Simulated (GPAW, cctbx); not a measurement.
# Spherical atoms fitted to a bonded crystal: WO₃

WO₃ in the cubic space group Pm3̄m, with a = 3.830 Å. X-ray intensities were simulated from a density by PBE in GPAW (a 550 eV cutoff and 5 × 5 × 5 k-points), with known thermal motion and noise (60,000 counts for the strongest reflection, and 0.5 % on top), and then refined in cctbx with spherical atoms, as is usual. The goodness of fit tells how far the misfit exceeds the noise, for three ranges of the data; d is the spacing of the reflecting planes.

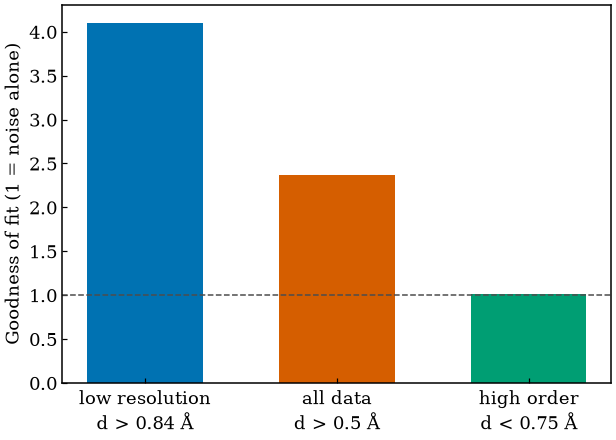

With the low-resolution data alone the goodness of fit is 4.1, with the high-order data 1.0. Electrons moved by bonding scatter mostly to low angles, and spherical atoms can't follow them there. In all three fits the displacement parameters stay within 5 % or three standard uncertainties of the true ones.

| data | unique reflections | goodness of fit | R1 (%) |
| --- | --- | --- | --- |
| low resolution | 21 | 4.11 | 0.37 |
| all data | 72 | 2.36 | 0.23 |
| high order | 44 | 1.01 | 0.13 |

The run says nothing on whether this crystal structure is the stable one.

Measured cost of the runs behind these results (WO3), on shared hosts:

| program | run | level | atoms | k-mesh | cutoff | hardware | runs | wall time |
| --- | --- | --- | --- | --- | --- | --- | --- | --- |
| GPAW | SCF and density | PBE | 4 | 5×5×5 | 550 eV | 4 MPI ranks of Arm Neoverse V1 | 1 | 7.3 s |
| cctbx | simulated reflections | – | – | – | – | 1 thread of Arm Neoverse V1 | 1 | 0.28 s |
| cctbx | refinement | – | – | – | – | 1 thread of Arm Neoverse V1 | 3 | 0.35 to 0.37 s each |

Each time is that of one step. Some steps read the files of earlier runs, which need not all be listed here.
